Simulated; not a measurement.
# MgZn3: one candidate structure

Aim: relax MgZn3 from this start, BiF3 (D0_3) type (Fm-3m, No. 225), and see where it ends.

Program: an electronic-structure code. Level of theory: DFT PBE, scalar-relativistic, plane waves, PAW. These are calculated values, not measurements.

## Step 1: The starting structure

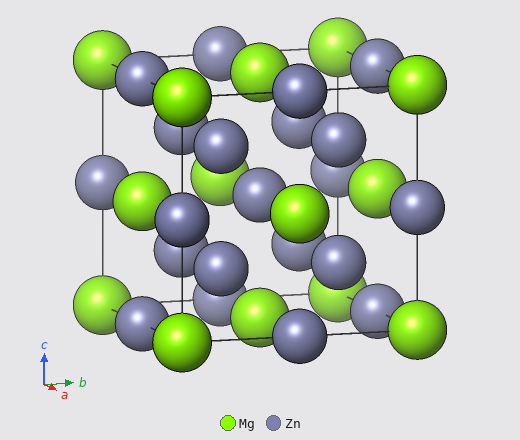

The starting structure, seen slightly off an axis (magnesium green, zinc blue). Atoms on the faces are drawn again on the opposite ones. The cell drawn here is the conventional one.

As a file:

```
CELL_PARAMETERS angstrom
0.00000 3.21501 3.21501
3.21501 0.00000 3.21501
3.21501 3.21501 0.00000
ATOMIC_POSITIONS crystal
Mg 0.00000 0.00000 0.00000
Zn 0.50000 0.50000 0.50000
Zn 0.25000 0.25000 0.25000
Zn 0.75000 0.75000 0.75000
```

## Step 2: Quick check of gap, pressure and forces

File input.yaml:

```yaml
crystal:
  lattice:
    - [0.0, 3.215013375, 3.215013375]
    - [3.215013375, 0.0, 3.215013375]
    - [3.215013375, 3.215013375, 0.0]
  atoms:
    - { symbol: Mg, position: [0.0, 0.0, 0.0] }
    - { symbol: Zn, position: [0.5, 0.5, 0.5] }
    - { symbol: Zn, position: [0.25, 0.25, 0.25] }
    - { symbol: Zn, position: [0.75, 0.75, 0.75] }
basis:
  ecutwfc: 420
kpoints:
  mp_grid: { grid: [6, 6, 6] }
hamiltonian:
  xc: pbe
scf:
  occupations: { method: gaussian, width: 0.1 }
  lower_state_search: "off"
output:
  forces: true
  stress: true
  eigenvalues: true
```

The run is started by

```console
dft run input.yaml --threads 1 --pin off --max-ram 2560MiB --backend cpu --events-out ev --progress --plain --runs-dir out
```

The log of the run, shortened:

```text
Warning: RAYON_NUM_THREADS=1 ignored (pool sized by the plan → 1); use --threads N
[...]
Pseudopotentials: kind: paw
Pseudopotential: Mg, paw, valence charge 10, recommended cutoff 420 eV (normal), Mg.paw
Pseudopotential: Zn, paw, valence charge 12, recommended cutoff 420 eV (normal), Zn.paw
Functional definition: PBE
[...]
Crystal: 4 atoms, lattice volume = 66.463 Å³
Basis set: ecut = 420 eV, 1291 PW (Γ), exchange–correlation on 64×64×64 points (8 copies of the dense FFT grid, shifted against one another)
Bands: 28, of which v1, the nominal top of the filled ones, is band 23 counted from 1 (22 counted from 0)
Symmetry: 48 space group operations
Space group: Fm-3m (ITA 225), of the structure as read, at distance tolerance 4.1e-5 Å
k-points: 16 of 216
[...]
SCF iter   1: F=—  HF=-11880.895900 eV  |F-HF|=—  |Δ(HF+E_count)|=         —  Δρ=2.02e-3  dr2=1.66e-3  ethr=1.77e-3  ⟨swp⟩=5.9  Hψ=1929  notcnv=0
[...]
SCF iter   7: F=-11880.894188 eV  HF=-11880.894188 eV  |F-HF|=4.58e-8  |Δ(HF+E_count)|=   3.52e-7  Δρ=9.01e-6  dr2=3.51e-8  ethr=2.17e-10  ⟨swp⟩=4.9  Hψ=2309  notcnv=0
[...]
SCF converged after 7 iterations
Free energy (F): -11880.894188 eV
[...]
E sigma→0 (E₀):  -11880.887102 eV
Entropy (-TS):   -0.014172 eV (-3.543 meV/atom)
Fermi energy:    9.625689 eV
[...]
--- Forces (eV/Å), atoms counted from 1 ---
  atom   1  Mg     0.00000000    -0.00000000    -0.00000000
  atom   2  Zn     0.00000000    -0.00000000    -0.00000000
  atom   3  Zn    -0.00000000     0.00000000     0.00000000
  atom   4  Zn    -0.00000000     0.00000000    -0.00000000
[...]
--- Stress (GPa, compression-positive) ---
       -0.883119       0.000000       0.000000
        0.000000      -0.883119      -0.000000
       -0.000000       0.000000      -0.883119
  P = ⅓ Tr σ = -0.8831 GPa (-8.831 kbar)
--- Band table (eV; the first three rows and the last of 16) ---
  k-point 0: bands = ["-66.6592", "-33.4137", "-33.4137", "-33.4137", "0.0865", "1.7396", "1.7396", "1.9058", "1.9058", "1.9058", "2.0132", "2.0132", "2.0132", "2.4502", "2.4502", "2.4692", "2.4692", "2.4692", "2.4882", "2.4882", "10.9922", "11.0412", "11.0412", "11.0412", "12.0815", [...]
[...]
```

It took 1.9 s on 1 thread of Intel Xeon Platinum 8375C at 2.90GHz (Ice Lake), shared host; peak memory 0.39 GiB.

The probe gives pressure -0.9 GPa, largest force 0.00 eV/Å, gap on this mesh none (metal). By this gap the next run takes a mesh of 12×12×12.

## Step 3: Full relaxation

input.yaml, as its differences from that of step 2:

```diff
@@ -13,3 +13,3 @@
 kpoints:
-  mp_grid: { grid: [6, 6, 6] }
+  mp_grid: { grid: [12, 12, 12] }
 hamiltonian:
@@ -18,3 +18,2 @@
   occupations: { method: gaussian, width: 0.1 }
-  lower_state_search: "off"
 output:
@@ -23 +22,6 @@
   eigenvalues: true
+relax:
+  adjacent_minimum: "off"
+  f_tol: 0.01
+  max_steps: 80
+  cell: { stress_tol: 0.05 }
```

The run is started by

```console
dft run input.yaml --threads 1 --pin off --max-ram 2560MiB --backend cpu --events-out ev --progress --plain --runs-dir out
```

The log of the run, shortened:

```text
Warning: RAYON_NUM_THREADS=1 ignored (pool sized by the plan → 1); use --threads N
[...]
[... 4 set-up lines as earlier in the session ...]
[...]
Crystal: 4 atoms, lattice volume = 66.463 Å³
Basis set: ecut = 420 eV, 1291 PW (Γ), exchange–correlation on 64×64×64 points (8 copies of the dense FFT grid, shifted against one another)
Bands: 28, of which v1, the nominal top of the filled ones, is band 23 counted from 1 (22 counted from 0)
[... 2 set-up lines as earlier in the session ...]
k-points: 72 of 1728
[...]
SCF iter   1: F=—  HF=-11880.904541 eV  |F-HF|=—  |Δ(HF+E_count)|=         —  Δρ=1.98e-3  dr2=1.87e-3  ethr=1.77e-3  ⟨swp⟩=5.9  Hψ=8775  notcnv=0
[...]
  atom   4  Zn     0.00000000     0.00000000     0.00000000
[...]
--- Stress (GPa, compression-positive) ---
        0.003300       0.000000       0.000000
        0.000000       0.003300       0.000000
        0.000000       0.000000       0.003300
  P = ⅓ Tr σ = 0.0033 GPa (0.033 kbar)
--- Band table (eV; the first three rows and the last of 72) ---
[... band rows left out ...]
[...]
--- Relaxed structure (3 steps of the walk, 3 accepted, 1 SCFs on fresh bases) ---
  F+E_penalty+E_count = -11880.90502624 eV   max|allowed force component| = 3.354e-17 eV/Å   (the final SCF, on the basis selected at the relaxed cell)
  cell:  # Å, volume = 65.5378 Å³
    - [3.439376122204523e-34, 3.200028840486697, 3.200028840486697]
    - [3.200028840486697, 2.7706085428869772e-34, 3.200028840486697]
    - [3.200028840486697, 3.200028840486697, 2.2292252643918202e-35]
  atoms:
    - { symbol: Mg, position: [3.122938510892955e-35, -8.531286909245509e-36, -2.2980849422961893e-35] }
    - { symbol: Zn, position: [0.5, 0.5, 0.5] }
    - { symbol: Zn, position: [0.25, 0.25, 0.25] }
    - { symbol: Zn, position: [0.75, 0.75, 0.75] }
```

Wall time 30 s (1 thread of Intel Xeon Platinum 8375C at 2.90GHz (Ice Lake), shared host); peak memory 0.47 GiB.

Relaxation path:

| step | energy from step 1 (eV/cell) | largest force component (eV/Å) | pressure (GPa) | volume (Å³) |
| --- | --- | --- | --- | --- |
| 1 | 0.0000 | 0.0000 | -0.76 | 66.46 |
| 2 | -0.0025 | 0.0000 | -0.09 | 65.65 |
| 3 | -0.0026 | 0.0000 | 0.00 | 65.54 |
| 4 | -0.0022 | 0.0000 | 0.00 | 65.54 |

Step 1 is the start. Step 4 repeats the geometry before it on a plane-wave basis chosen anew for that cell, so its energy need not be comparable with the rows above.

Lengths and angles in the start's conventional setting:

|  | before | after | change |
| --- | --- | --- | --- |
| a (Å) | 6.430 | 6.400 | -0.5 % |
| b (Å) | 6.430 | 6.400 | -0.5 % |
| c (Å) | 6.430 | 6.400 | -0.5 % |
| volume (Å³/atom) | 16.62 | 16.38 | -1.4 % |
| shortest distance (Å) | 2.784 | 2.771 | -0.5 % |
| space group (0.01 Å) | Fm-3m | Fm-3m | same |

Forces and stress were held to the start's 48 operations: a distortion of lower symmetry was not tested.

## Step 4: Changed: basis.precision f64, occupations.width 0.01, eigensolver.kind davidson

input.yaml, as its differences from that of step 3:

```diff
@@ -12,2 +12,3 @@
   ecutwfc: 420
+  precision: f64
 kpoints:
@@ -17,7 +18,8 @@
 scf:
-  occupations: { method: gaussian, width: 0.1 }
+  occupations: { method: gaussian, width: 0.01 }
+  eigensolver: { kind: davidson }
 output:
   forces: true
+  eigenvalues: true
   stress: true
-  eigenvalues: true
 relax:
```

The run is started by

```console
dft run input.yaml --threads 1 --pin off --max-ram 2560MiB --backend cpu --events-out ev --progress --plain --runs-dir out
```

The log of the run, shortened:

```text
Warning: RAYON_NUM_THREADS=1 ignored (pool sized by the plan → 1); use --threads N
[...]
[... 4 set-up lines as earlier in the session ...]
[...]
Crystal: 4 atoms, lattice volume = 66.463 Å³
Basis set: ecut = 420 eV, 1291 PW (Γ), exchange–correlation on 64×64×64 points (8 copies of the dense FFT grid, shifted against one another)
Bands: 28, of which v1, the nominal top of the filled ones, is band 23 counted from 1 (22 counted from 0)
[... 2 set-up lines as earlier in the session ...]
k-points: 72 of 1728
[...]
SCF iter   1: F=—  HF=-11880.898672 eV  |F-HF|=—  |Δ(HF+E_count)|=         —  Δρ=1.46e-3  dr2=1.13e-3  ethr=1.77e-3  ⟨swp⟩=11.5  Hψ=9440  notcnv=1
[...]
--- Stress (GPa, compression-positive) ---
        0.002787       0.000000       0.000000
        0.000000       0.002787       0.000000
        0.000000       0.000000       0.002787
  P = ⅓ Tr σ = 0.0028 GPa (0.028 kbar)
--- Band table (eV; the first three rows and the last of 72) ---
[... band rows left out ...]
[...]
--- Relaxed structure (3 steps of the walk, 3 accepted, 1 SCFs on fresh bases) ---
  F+E_penalty+E_count = -11880.90132332 eV   max|allowed force component| = 3.932e-17 eV/Å   (the final SCF, on the basis selected at the relaxed cell)
  cell:  # Å, volume = 65.5081 Å³
    - [1.5923037602798684e-35, 3.1995463248774354, 3.1995463248774354]
    - [3.1995463248774354, 4.888372544059207e-34, 3.1995463248774354]
    - [3.1995463248774354, 3.1995463248774354, -2.2451483019946192e-34]
  atoms:
    - { symbol: Mg, position: [-3.850413533197047e-35, 3.3005111541325365e-35, 2.4598137669900295e-35] }
    - { symbol: Zn, position: [0.5, 0.5, 0.5] }
    - { symbol: Zn, position: [0.25, 0.25, 0.25] }
    - { symbol: Zn, position: [0.7499999999999999, 0.7499999999999999, 0.7499999999999999] }
```

It took 36 s on 1 thread of Intel Xeon Platinum 8375C at 2.90GHz (Ice Lake), shared host; peak memory 0.42 GiB.

| run | ending | energy change | pressure (GPa) | gap (eV) | force (eV/Å) | cycles | time |
| --- | --- | --- | --- | --- | --- | --- | --- |
| step 3 | converged | 0 | 0.0 | 0.00 | 0.00 | - | 30 s |
| variant | converged | +0.2 meV/atom (σ→0) | 0.0 | 0.00 | 0.00 | - | 36 s |

Changing the arithmetic precision, smearing and solver hardly moves the energy: +0.2 meV/atom.

## Step 5: Results

Formation energies count from the elements, computed with the same settings in runs not shown here.

```
                          quantity                                                                      value
               cell (conventional)  a = 6.400 Å, b = 6.400 Å, c = 6.400 Å, α = 90.00°, β = 90.00°, γ = 90.00°
                       space group                                                            Fm-3m (No. 225)
                            volume                                                              16.38 Å³/atom
                   gap on the mesh                                                               none (metal)
formation energy from the elements                                                             -0.002 eV/atom
```

The space group stayed Fm-3m, and from the first guess the volume went from 16.62 to 16.38 Å³/atom. Its formation energy is near zero.
